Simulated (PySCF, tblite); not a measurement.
# C3H7N3SeSi: geometry, infrared bands and NMR shifts

Wanted: the infrared bands and NMR shifts of C3H7N3SeSi (`Cc1ncn([SiH2][SeH])n1`), by calculation.

Programs: tblite 0.8.0 and PySCF 2.14.0, with density-fitted response routines of our own. Each step states its level of theory. These are calculated values for one molecule in the gas phase, unless marked as measured. Atoms count from 0, in the outputs and in this text.

## (1) Starting geometry

15 atoms, charge 0, multiplicity 1; geometry from: force field or distance geometry start.

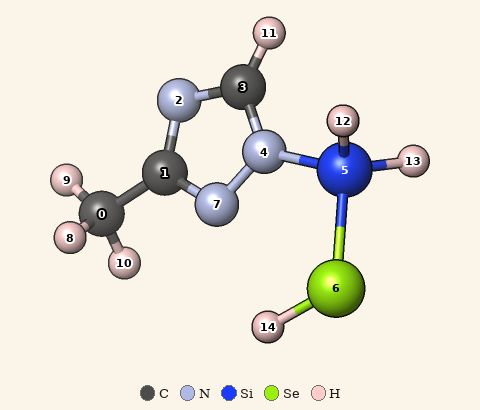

As it starts; carbon dark grey, nitrogen light blue, silicon blue, selenium green, hydrogen pink, atoms numbered; sticks join atoms by distance.

## (2) Geometry optimisation with GFN2-xTB

The job: settings as JSON, then the geometry in Å.

```
{"job": {"kind": "relax", "xc": "GFN2-xTB", "basis": "xTB"}, "charge": 0, "multiplicity": 1}
C      2.726200     0.250100    -0.355400
C      1.368500    -0.336400    -0.342000
N      1.042000    -1.635900    -0.360600
C     -0.329200    -1.703400    -0.332800
N     -0.786100    -0.441300    -0.260900
Si    -2.503400     0.115200    -0.199500
Se    -2.503600     2.376900     0.207600
N      0.245600     0.403800    -0.268400
H      2.838700     0.830000     0.595200
H      3.521700    -0.492700    -0.480100
H      2.749900     1.027900    -1.156300
H     -0.906000    -2.632100    -0.334800
H     -3.188300    -0.512000     0.967000
H     -3.205100    -0.159400    -1.460800
H     -1.075200     2.917300     0.254400
```

Command:

```sh
$ OMP_NUM_THREADS=1 python probes_run.py task.json out
```

The driver reads the jobs from task.json and runs them one after another.

The log of the run:

```text
step      E/eV     max force
  0    -644.99527    2.878
  1    -645.23511    1.140
  2    -645.31083    0.672
  3    -645.36253    0.624
  4    -645.38463    0.458
  5    -645.40785    0.415
  6    -645.42823    0.421
  7    -645.44869    0.294
  8    -645.46207    0.336
  9    -645.47337    0.253
 10    -645.48445    0.271
 11    -645.49546    0.225
 12    -645.50472    0.281
 13    -645.51137    0.267
 14    -645.51675    0.214
 15    -645.52283    0.199
 16    -645.52922    0.250
 17    -645.53527    0.268
 18    -645.54027    0.202
 19    -645.54428    0.137
 20    -645.54820    0.185
 21    -645.55296    0.234
 22    -645.55750    0.203
 23    -645.56072    0.131
 24    -645.56292    0.133
 25    -645.56434    0.109
 26    -645.56556    0.131
 27    -645.56665    0.109
 28    -645.56738    0.061
 29    -645.56787    0.052
 30    -645.56836    0.080
 31    -645.56902    0.095
 32    -645.56985    0.085
 33    -645.57069    0.093
 34    -645.57146    0.089
 35    -645.57220    0.070
 36    -645.57317    0.092
 37    -645.57451    0.095
 38    -645.57583    0.097
 39    -645.57657    0.067
 40    -645.57680    0.040
 41    -645.57691    0.038
 42    -645.57705    0.035
 43    -645.57726    0.054
 44    -645.57748    0.051
 45    -645.57762    0.025
 46    -645.57768    0.016
 47    -645.57770    0.012
 48    -645.57772    0.012
 49    -645.57773    0.009
```

Relaxation path: (not every step is listed)

| step | energy from step 0 (eV) | largest force (eV/Å) |
| --- | --- | --- |
| 0 | 0.0000 | 2.8779 |
| 1 | -0.2398 | 1.1399 |
| 2 | -0.3156 | 0.6720 |
| 3 | -0.3673 | 0.6244 |
| 4 | -0.3894 | 0.4577 |
| 5 | -0.4126 | 0.4149 |
| 6 | -0.4330 | 0.4210 |
| 7 | -0.4534 | 0.2943 |
| 8 | -0.4668 | 0.3356 |
| 11 | -0.5002 | 0.2249 |
| 14 | -0.5215 | 0.2138 |
| 17 | -0.5400 | 0.2684 |
| 20 | -0.5529 | 0.1853 |
| 23 | -0.5654 | 0.1309 |
| 26 | -0.5703 | 0.1311 |
| 29 | -0.5726 | 0.0523 |
| 32 | -0.5746 | 0.0852 |
| 35 | -0.5769 | 0.0699 |
| 38 | -0.5806 | 0.0973 |
| 41 | -0.5816 | 0.0382 |
| 44 | -0.5822 | 0.0507 |
| 45 | -0.5824 | 0.0249 |
| 46 | -0.5824 | 0.0163 |
| 47 | -0.5824 | 0.0116 |
| 48 | -0.5824 | 0.0124 |
| 49 | -0.5825 | 0.0087 |

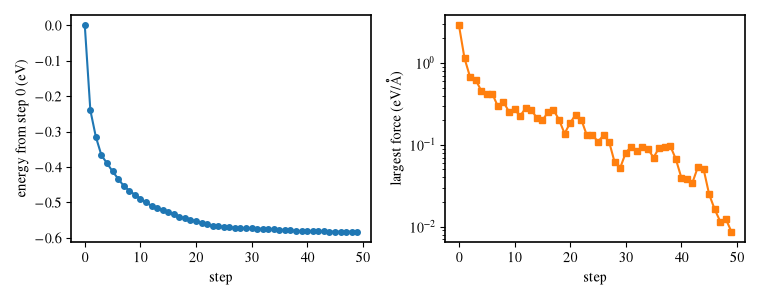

Energy and force, step by step.

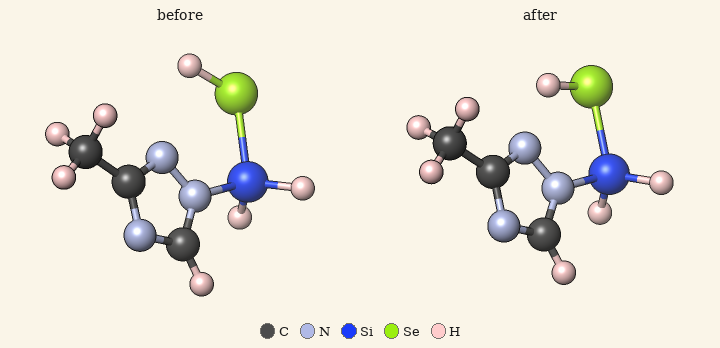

The geometry before (left) and after (right).

Close pairs (by a distance rule), those that changed most:

| bond | before (Å) | after (Å) | change (Å) |
| --- | --- | --- | --- |
| Se6–H14 | 1.528 | 1.442 | -0.086 |
| N2–C3 | 1.373 | 1.305 | -0.069 |
| Si5–Se6 | 2.298 | 2.242 | -0.056 |
| N4–Si5 | 1.806 | 1.763 | -0.043 |
| C1–N7 | 1.347 | 1.313 | -0.034 |
| Si5–H12 | 1.491 | 1.459 | -0.032 |
| C0–H8 | 1.119 | 1.088 | -0.031 |
| C0–H10 | 1.117 | 1.088 | -0.029 |

The end geometry stands in the next job.

## (3) Infrared spectrum with GFN2-xTB

The job: settings as JSON, then the geometry in Å.

```
{"job": {"kind": "ir", "xc": "GFN2-xTB", "basis": "xTB"}, "charge": 0, "multiplicity": 1}
C      2.630829     0.328558    -0.333071
C      1.257569    -0.222818    -0.305533
N      0.990557    -1.552536    -0.379940
C     -0.311808    -1.608918    -0.328709
N     -0.852153    -0.381194    -0.226848
Si    -2.526630     0.165513    -0.155849
Se    -2.271239     2.366958     0.182024
N      0.168774     0.504979    -0.212494
H      2.846900     0.843082     0.601297
H      3.335697    -0.485060    -0.472181
H      2.728540     1.045159    -1.145980
H     -0.902713    -2.500370    -0.359267
H     -3.134521    -0.548060     0.962390
H     -3.125216    -0.178584    -1.442689
H     -0.838999     2.231282     0.089285
```

The log of the run:

```text
mode    cm-1     km/mol
  1     -67.0      0.24
  2      41.2      3.05
  3      96.4      2.43
  4     111.1      1.08
  5     185.7      4.99
  6     277.2      1.53
  7     324.9     29.01
  8     344.5      9.48
  9     415.0     22.70
 10     458.3     31.78
 11     463.9     41.52
 12     561.7     34.14
 13     581.6     23.68
 14     628.4     16.24
 15     676.7     16.70
 16     717.7    616.54
 17     723.0     44.11
 18     777.3    231.69
 19     831.2      0.20
 20     984.7      4.35
 21    1016.6     16.47
 22    1030.4     15.33
 23    1051.1      5.47
 24    1125.0     61.71
 25    1214.6     45.23
 26    1315.7    107.81
 27    1359.5    112.73
 28    1385.8     17.51
 29    1453.9     12.09
 30    1456.0     19.39
 31    1482.0     30.75
 32    1545.6    223.87
 33    2007.6     27.78
 34    2277.0    287.63
 35    2294.9    174.26
 36    3019.2     12.48
 37    3029.4      9.63
 38    3067.4      7.55
 39    3189.6     15.06
```

Which atoms move in the most intense modes:

| cm⁻¹ | km/mol | atoms |
| --- | --- | --- |
| 718 | 616.5 | H13 32 %, H12 31 %, H14 23 % |
| 777 | 231.7 | H12 48 %, H13 47 % |
| 1125 | 61.7 | H11 41 %, N2 21 %, N4 15 %, N7 13 % |
| 1316 | 107.8 | C1 31 %, N4 24 %, C3 17 %, N7 14 % |
| 1360 | 112.7 | N4 30 %, N2 23 %, C3 19 %, C1 16 % |
| 1546 | 223.9 | C1 53 %, N7 19 %, C3 11 %, N2 10 % |
| 2277 | 287.6 | H13 77 %, H12 19 % |
| 2295 | 174.3 | H12 78 %, H13 20 % |

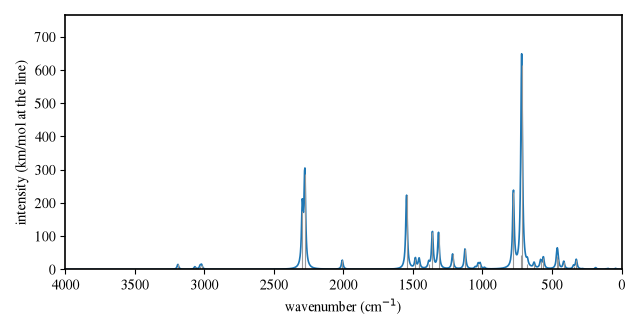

The infrared spectrum from these modes, unscaled. Lines are broadened to a width of 14 cm⁻¹ (Lorentzian).

## (4) Nuclear shieldings: PBE0/pcSseg-1

Same as in step 3 but for these lines:

```diff
@@ -1,2 +1,2 @@
-{"job": {"kind": "ir", "xc": "GFN2-xTB", "basis": "xTB"}, "charge": 0, "multiplicity": 1}
+{"job": {"kind": "nmr", "xc": "PBE0", "basis": "pcSseg-1"}, "charge": 0, "multiplicity": 1}
 C      2.630829     0.328558    -0.333071
```

Level: GIAO PBE0/pcSseg-1 NMR shielding, non-relativistic, gas phase.

The log of the run:

```text
coarse grid: 61952 points
cycle   1  E = -2972.7811165298  dE =  4.294e-01  |g| = 7.706e-01  |ddm| = 3.803e+00
cycle   2  E = -2972.7363881613  dE =  4.473e-02  |g| = 7.217e-01  |ddm| = 1.000e+00
cycle   3  E = -2972.8158207256  dE = -7.943e-02  |g| = 3.297e-01  |ddm| = 7.692e-01
cycle   4  E = -2972.8381498211  dE = -2.233e-02  |g| = 7.379e-02  |ddm| = 2.582e-01
cycle   5  E = -2972.8390197773  dE = -8.700e-04  |g| = 3.025e-02  |ddm| = 6.436e-02
cycle   6  E = -2972.8392026299  dE = -1.829e-04  |g| = 7.542e-03  |ddm| = 2.662e-02
cycle   7  E = -2972.8392149205  dE = -1.229e-05  |g| = 2.205e-03  |ddm| = 7.306e-03
cycle   8  E = -2972.8392157656  dE = -8.450e-07  |g| = 7.028e-04  |ddm| = 2.052e-03
final grid: 129208 points
cycle   9  E = -2972.8391820969  dE =  7.677e-08  |g| = 1.034e-03  |ddm| = 1.934e-03
cycle  10  E = -2972.8391817624  dE =  3.345e-07  |g| = 1.625e-03  |ddm| = 2.017e-03
cycle  11  E = -2972.8391823285  dE = -5.662e-07  |g| = 1.384e-04  |ddm| = 1.257e-03
cycle  12  E = -2972.8391823328  dE = -4.255e-09  |g| = 2.865e-05  |ddm| = 1.215e-04
cycle  13  E = -2972.8391823330  dE = -1.683e-10  |g| = 7.760e-06  |ddm| = 2.572e-05
converged SCF energy = -2972.8391823330

GIAO shielding tensors (ppm)
atom      isotropic    diamagn.    paramagn.     s11        s22        s33       span
  0 C      171.510     245.560     -74.050    160.515    162.459    191.556     31.041
  1 C       20.414     259.265    -238.852    -57.762     13.616    105.388    163.149
  2 N      -40.457     334.888    -375.345   -200.154   -104.081    182.863    383.017
  3 C       35.011     252.761    -217.750    -43.725     32.507    116.250    159.975
  4 N       45.242     333.653    -288.412    -70.116     56.918    148.922    219.038
  5 Si     364.383     880.642    -516.260    338.348    343.691    411.110     72.761
  6 Se    2351.670    3003.658    -651.989   2069.634   2223.536   2761.840    692.206
  7 N      -61.472     329.858    -391.330   -269.570    -56.219    141.372    410.941
  8 H       29.060      28.381       0.679     24.467     27.912     34.802     10.335
  9 H       29.034      27.337       1.697     23.901     27.971     35.231     11.329
 10 H       29.063      28.009       1.053     24.277     28.166     34.744     10.467
 11 H       23.814      31.295      -7.480     20.479     23.434     27.529      7.050
 12 H       25.788      28.834      -3.047     21.359     23.901     32.103     10.744
 13 H       25.780      28.504      -2.724     21.279     23.958     32.105     10.826
 14 H       25.962      31.366      -5.404      9.782     21.129     46.975     37.193
```

It took 2.2 min on 1 thread of Intel Xeon at 2.50GHz, shared host; peak memory 0.88 GiB.

Shifts follow as δ = σ(reference) − σ, with reference shieldings (ppm) from runs at the same level and on the same kind of geometry: ¹H TMS 31.72, ¹³C TMS 186.9, ²⁹Si TMS 349.2, ¹⁵N NH3 267.7, ⁷⁷Se Me2Se 1758. The references are single molecules in the gas phase, so shifts against H2O, NH3, PH3, H3PO4 or CFCl3 are not on the usual liquid scales and can be off by tens of ppm. Atoms listed in one row are averaged.

| atoms | environment | σ (ppm) | δ (ppm) |
| --- | --- | --- | --- |
| C1 | substituted aromatic carbon next to a ring nitrogen | 20.4 | 166.5 |
| C3 | aromatic CH between two ring heteroatoms | 35.0 | 151.9 |
| C0 | methyl carbon on an aromatic ring | 171.5 | 15.4 |
| H11 | hydrogen on an aromatic CH between two ring heteroatoms | 23.81 | 7.90 |
| H12, H13 | hydrogen on a silicon bonded to N, Se | 25.78 | 5.93 |
| H14 | hydrogen on a selenium bonded to Si | 25.96 | 5.76 |
| H8, H9, H10 | hydrogen on a methyl carbon on an aromatic ring | 29.05 | 2.66 |
| N7 | pyridine-type nitrogen of an azole | -61.5 | 329.2 |
| N2 | pyridine-type nitrogen of an azole | -40.5 | 308.2 |
| N4 | pyrrole-type ring nitrogen | 45.2 | 222.5 |
| Si5 | silicon bonded to N, Se, 2 H | 364.4 | -15.2 |
| Se6 | selenium bonded to Si, H | 2352 | -593 |

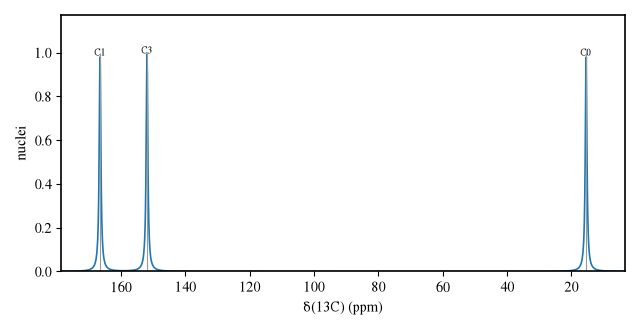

¹³C lines at the computed shifts, without couplings. Lines are broadened to a width of 0.60 ppm (Lorentzian).

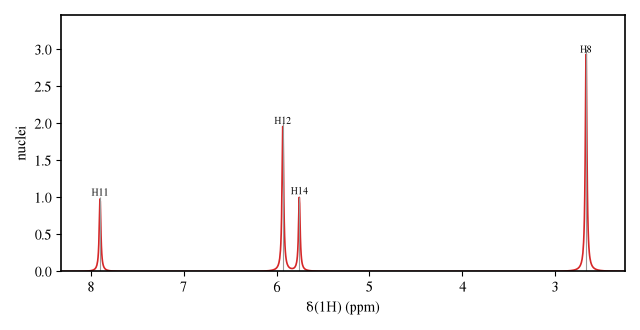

¹H lines at the computed shifts, without couplings. Lines are broadened to a width of 0.02 ppm (Lorentzian).

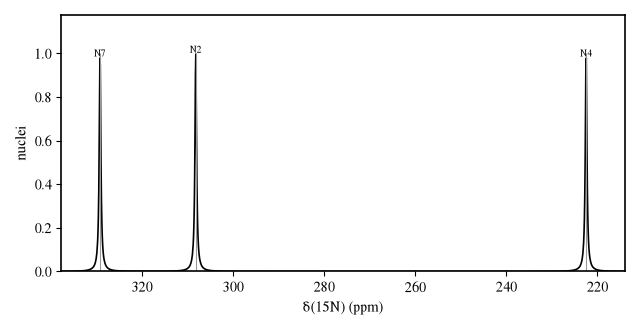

¹⁵N lines at the computed shifts, without couplings. Lines are broadened to a width of 0.43 ppm (Lorentzian).

The run also stored atomic charges by several schemes (e):

| atoms | Mulliken | IAO | Hirshfeld | ESP fit |
| --- | --- | --- | --- | --- |
| C0 | -0.15 | -0.44 | -0.12 | -0.65 |
| C1 | 0.15 | 0.21 | 0.09 | 0.99 |
| N2 | -0.43 | -0.35 | -0.21 | -0.83 |
| C3 | 0.31 | 0.05 | 0.05 | 0.55 |
| N4 | -0.51 | -0.26 | -0.06 | -0.35 |
| Si5 | 0.80 | 0.78 | 0.35 | 0.59 |
| Se6 | -0.44 | -0.25 | -0.11 | -0.31 |
| N7 | -0.30 | -0.28 | -0.12 | -0.60 |

Mulliken charges:

C0 -0.15; C1 0.15; N2 -0.43; C3 0.31; N4 -0.51; Si5 0.80; Se6 -0.44; N7 -0.30; H8 0.14; H9 0.14; H10 0.14; H11 0.10; H12 -0.07; H13 -0.07; H14 0.20

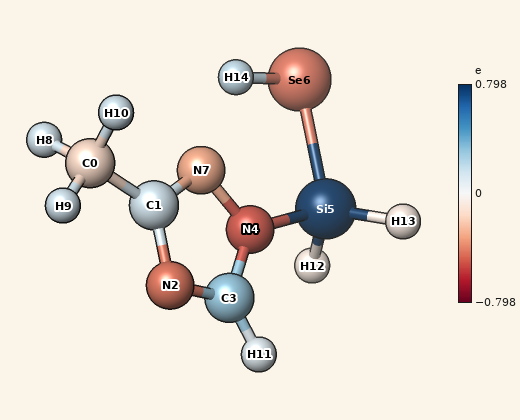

Mulliken charges, as colours on the atoms.

Mayer bond orders: C0–C1 1.05, C1–N2 1.33, N2–C3 1.60, C3–N4 1.21, N4–Si5 0.75, Si5–Se6 1.07, N4–N7 1.12, N7–C1 1.54.

Ring of atoms C1, N2, C3, N4, N7: NICS(0) -10.4, NICS(1) -11.5, NICS(1)zz -29.4 ppm (means of both faces).

Orbitals, density, ELF and potential are computed afterwards from the orbital file.

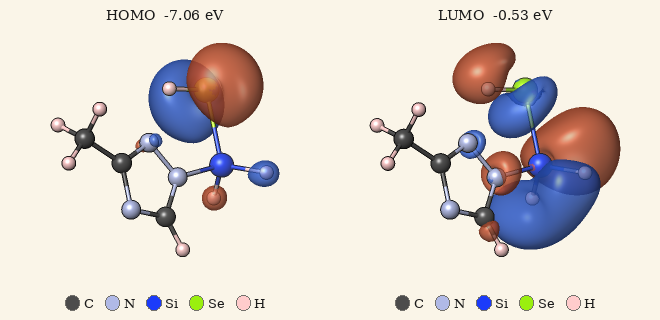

PBE0/pcSseg-1 orbitals near the gap, drawn at the value that encloses 70 % of each; the two colours are the two signs.

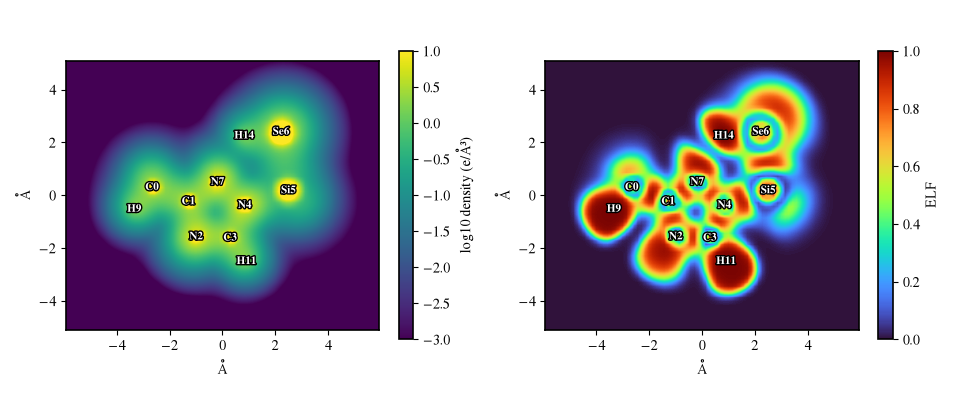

Density (left) and ELF (right) in a plane through or near 11 of the atoms.

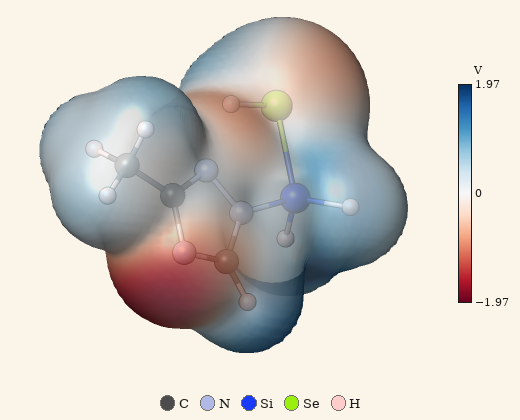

Electrostatic potential on the surface of density 0.002 e/bohr³; red is low, blue high. It runs from -1.60 V near N2 to 1.97 V near H11.

## (5) Outcome

| quantity | value |
| --- | --- |
| strongest single infrared mode (GFN2-xTB) | 718 cm⁻¹, 617 km/mol |
| zero-point energy (GFN2-xTB) | 62.2 kcal/mol |
| ¹³C shifts against TMS (PBE0/pcSseg-1) | 166.5, 151.9, 15.4 ppm |
| ¹H shifts against TMS (PBE0/pcSseg-1, means over atoms taken as alike) | 7.90, 5.93, 5.76, 2.66 ppm |
| ¹⁵N shifts against NH3 (PBE0/pcSseg-1) | 329.2, 308.2, 222.5 ppm |
| ²⁹Si shifts against TMS (PBE0/pcSseg-1) | -15.2 ppm |
| ⁷⁷Se shifts against Me2Se (PBE0/pcSseg-1) | -593 ppm |
| surface potential, least and greatest | -1.60 V and 1.97 V |

**Reading.** The optimisation took 49 steps and gained 0.582 eV; among the close pairs (by a distance rule), Se6–H14 changed most, from 1.528 to 1.442 Å. The lowest mode is imaginary (67i cm⁻¹), so the xTB geometry is not a minimum. The strongest single mode, at 718 cm⁻¹, is spread over several atoms, H13, H12, H14 among them. Unscaled tight-binding wavenumbers are off by several per cent, some by more. Its intensities can rank the bands wrongly. At PBE0/pcSseg-1: Shielding is most anisotropic at Se6 (span 692 ppm, paramagnetic term -652 ppm). NICS(1)zz of -29 ppm above the planar ring from C1 marks a diatropic (aromatic) ring current. At PBE0/pcSseg-1, counted by nearest atom on the grid, the HOMO lies on Se6 76 %; H14 10 %, the LUMO on Si5 27 %; H12, H13 about 19 % each. Spin-orbit coupling is left out, which matters for shieldings and couplings at and beside the heavy atoms.
